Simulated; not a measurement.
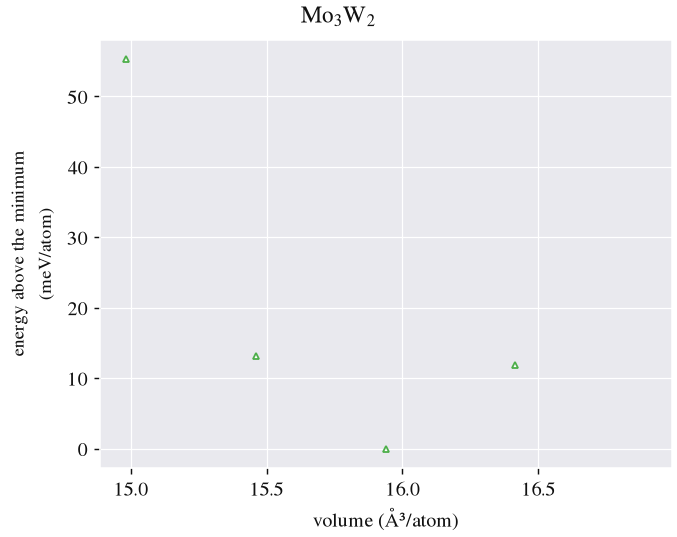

Plotted: energy above the minimum against volume for Mo₃W₂, space group Fmmm (No. 69) (cell built by us, not taken from a database).

Starting cell:
```cif
data_structure
_symmetry_space_group_name_H-M 'P 1'
_symmetry_Int_Tables_number 1
_cell_length_a 11.4280
_cell_length_b 11.3172
_cell_length_c 2.7468
_cell_angle_alpha 85.364
_cell_angle_beta 80.775
_cell_angle_gamma 13.861
_cell_volume 79.69
loop_
_atom_site_label
_atom_site_type_symbol
_atom_site_fract_x
_atom_site_fract_y
_atom_site_fract_z
_atom_site_occupancy
Mo1 Mo 0.90049 0.90049 0.09951 1
Mo2 Mo 0.50000 0.50000 0.50000 1
Mo3 Mo 0.09951 0.09951 0.90049 1
W1 W 0.69966 0.69966 0.30034 1
W2 W 0.30034 0.30034 0.69966 1
```

How it was computed, with an electronic-structure code: third-order Birch-Murnaghan fit to density functional energies at scaled volumes of the given relaxed cell, shape and atoms relaxed at each volume; energies count from the fitted minimum; plane waves with PAW datasets, Γ-centred k mesh. Level: PBE, no spin polarisation.

- wave cutoff: 420 eV
- k mesh: 14×14×14
- occupations: Gaussian
- smearing width: 0.1 eV

The point at volume 16.895 Å³/atom is left out of the plot. What does the calculation give there?

```json
{"volume (Å³/atom)": "16.895", "energy above the minimum (meV/atom)": "44.9"}
```

Wall time of the runs with 5 atoms in the input, where recorded: PBE fixed-volume relaxation (4 runs), 2.4 to 2.6 min each; PBE cell relaxation, 4.3 min. They ran on 4 threads of Intel Xeon at 2.5 GHz (Skylake/Cascade Lake). Each time covers all that its run computed. The hosts were shared with other jobs. The program was a development build.
